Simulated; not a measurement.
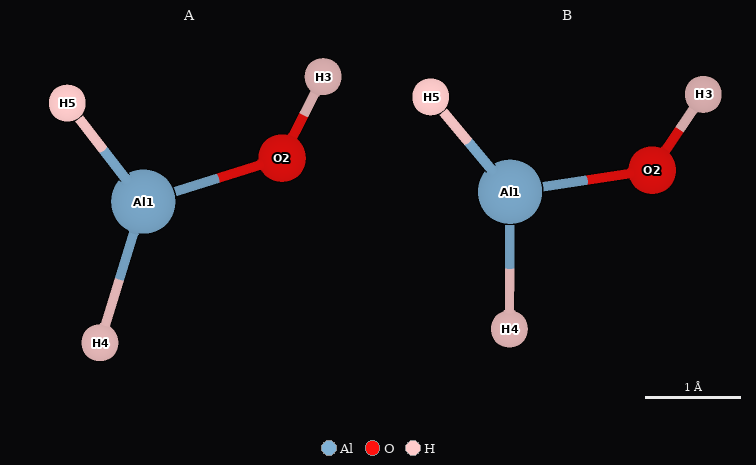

Two geometries of AlH$_{3}$O, drawn at one scale. One is the start of a relaxation, the other its converged end. Style: ball-and-stick. Shown at a tilt.

Theory: RKS B3LYP-D4/def2-SVP. Settings: no spin polarisation; force threshold 0.03 eV/Å; at most 50 steps.

> Which of the two is the end point?

Structure A is the relaxed one. The run was meant to prepare an end point of a later path (reaction) calculation, from a guessed geometry; whether the relaxed structure still is that end point isn't judged here. H4 moves most after the best rigid fit: 0.40 Å. Largest moves by element: H 0.40 Å, Al 0.20 Å, O 0.15 Å. Some distances before and after: Al1–H4 1.543 → 1.576 Å, Al1–O2 1.733 → 1.706 Å. Among the angles between lasting bonds that change: O2–Al1–H4 87.4° → 115.2°, H4–Al1–H5 142.0° → 124.4°, O2–Al1–H5 130.5° → 120.3°. Over 5 geometry steps the energy falls by 45.4 kJ/mol. Largest force component: 1.4 eV/Å at the start, 0.0077 eV/Å at the end.

The B3LYP-D4/def2-SVP relaxation behind this (5 atoms in its input) needed 6.2 s of wall time on one thread of Arm Neoverse V1, with a peak memory of 0.094 GiB. The host was shared, so the time is rough. The program was a development build.
